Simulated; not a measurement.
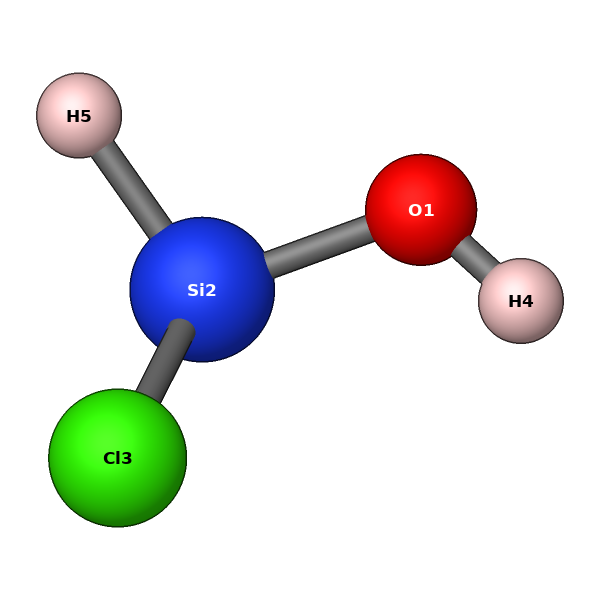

The questions are on Mulliken charges. The species is neutral and a spin doublet. The computed structure is the end point of a PBE0-D4/def2-TZVP optimisation. No frequency run is at hand to confirm it as a minimum. Level of theory: UKS PBE0-D4/def2-TZVP.

> Which atom carries the highest charge (most positive or least negative)?

Si2 (0.39 e).

> And the lowest?

O1 (−0.48 e).

Give the Mulliken charges atom by atom.

```json
{"atom": "O1", "value (e)": "−0.48"}
{"atom": "Si2", "value (e)": "0.39"}
{"atom": "Cl3", "value (e)": "−0.24"}
{"atom": "H4", "value (e)": "0.33"}
{"atom": "H5", "value (e)": "0.00"}
```

Mulliken values depend strongly on the basis set and can even reverse the polarity of a bond.

Cost: the PBE0-D4/def2-TZVP relaxation behind this (5 atoms in its input) took 29 s of wall time on 2 threads of Arm Neoverse V2. The host was shared, so the time is rough. The program was a development build.
